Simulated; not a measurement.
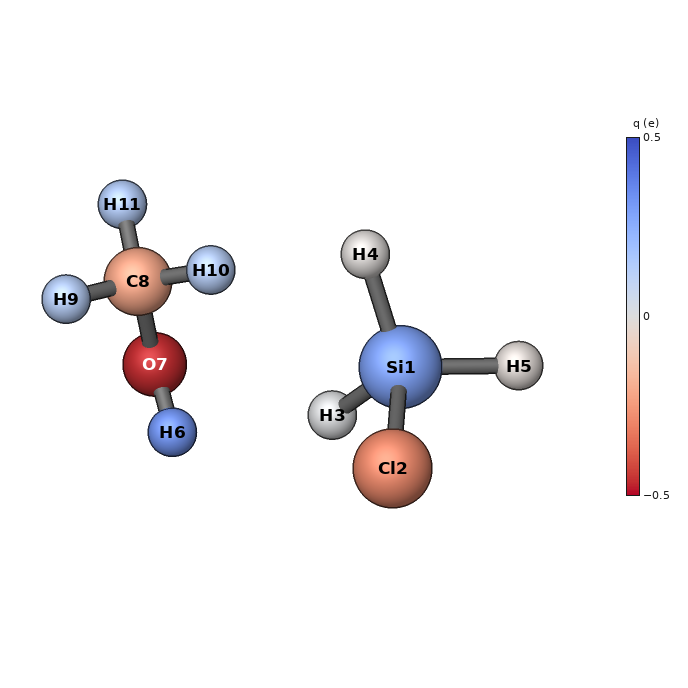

Atoms are coloured by their Mulliken charges. The geometry was computed by an optimisation with PBE0-D4/def2-TZVP. Level of theory: RKS PBE0-D4/def2-TZVP.

Question: Which atom carries the highest charge (most positive or least negative)?

Answer: H6 (0.31 e).

Question: And the lowest?

Answer: O7 (−0.46 e).

Give the Mulliken charges atom by atom.

```csv
atom,value (e)
Si1,0.28
Cl2,−0.28
H3,0.00
H4,−0.01
H5,−0.02
H6,0.31
O7,−0.46
C8,−0.21
H9,0.12
H10,0.12
H11,0.13
```

Mulliken values depend strongly on the basis set and can even reverse the polarity of a bond.

A run of the PBE0-D4/def2-TZVP vibrational analysis behind this (11 atoms in its input) took 1.8 min on 4 threads of Arm Neoverse V2. The host was shared, so the time is rough. The program was a development build.
